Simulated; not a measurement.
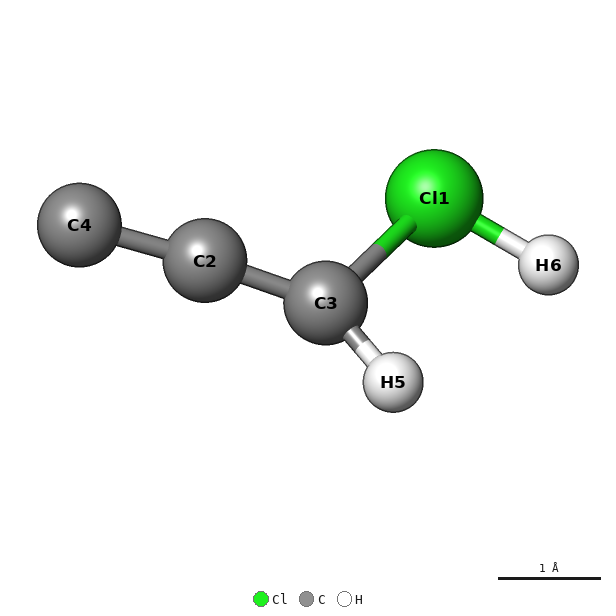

The atoms are numbered. State: charge +1, singlet. Computed geometry: PBE0-D4/def2-TZVP optimisation. No frequency run is at hand to confirm it as a minimum.

Question: What is the geometry at C3?

Answer: C3 has 3 neighbours (Cl1 at 1.98, C2 at 1.27, H5 at 1.08 Å); the arrangement is trigonal planar.

Question: Describe the coordination of atom 1.

Answer: Cl1 has 2 neighbours (C3 at 1.98, H6 at 1.30 Å); the arrangement is bent.

Question: What is the geometry at C2?

Answer: C2 has 2 neighbours (C3 at 1.27, C4 at 1.31 Å); the arrangement is linear.

Time and hardware: a run of the PBE0-D4/def2-TZVP calculation behind this (6 atoms in its input) took 25 s of wall time on 2 threads of Arm Neoverse V2. The host was shared with other jobs. The program was a development build.
